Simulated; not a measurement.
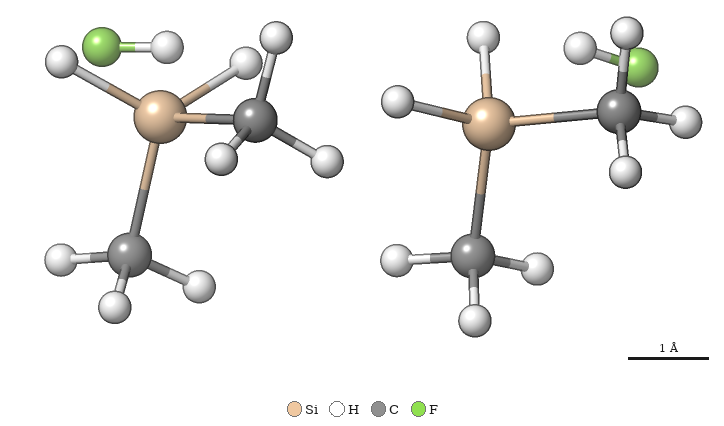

Two geometries of C2H9FSi (started from a transition state, displaced along its imaginary mode), drawn at one scale. One is the start of a relaxation, the other its converged end. Style: ball-and-stick. Shown from a free direction.

Theory: RKS PBE0-D4/def2-TZVP. Set-up: force threshold 0.005 eV/Å; at most 200 steps.

Q: Which geometry has the lower energy?

A: The right one is the relaxed one. The atom that moves furthest after the best rigid fit is the F atom (2.25 Å). By element the largest moves are F 2.25 Å, H 1.60 Å, Si 0.54 Å, C 0.26 Å. Some distances before and after: F–Si 2.213 → 3.362 Å, H–Si 1.899 → 2.635 Å, F–H 0.842 → 0.930 Å, H–Si 1.563 → 1.508 Å. Bond angles that change, for instance: H–Si–H 124.5° → 104.9°, H–Si–C 90.4° → 108.4°, C–Si–H 106.4° → 111.0°. After 72 accepted moves (92 points after the start) the energy has fallen by 143.5 kJ/mol. Largest force component: 9.3 eV/Å at the start, 0.0027 eV/Å at the end. The line search rejected the trial steps at points 7, 9, 13, 19, 24, 28, 38, 39 and more of the run, counted from 0. The forces were under the threshold at step 25 (counted from 0), but the run went on from there.

The PBE0-D4/def2-TZVP run behind this (13 atoms in its input) took 6 min of wall time on 4 threads of Arm Neoverse N1. The command was `dft run in.yaml --threads 4 --pin off --events-out ev --progress --plain --max-ram 9574MiB`. The host was shared, and the program was a development build.
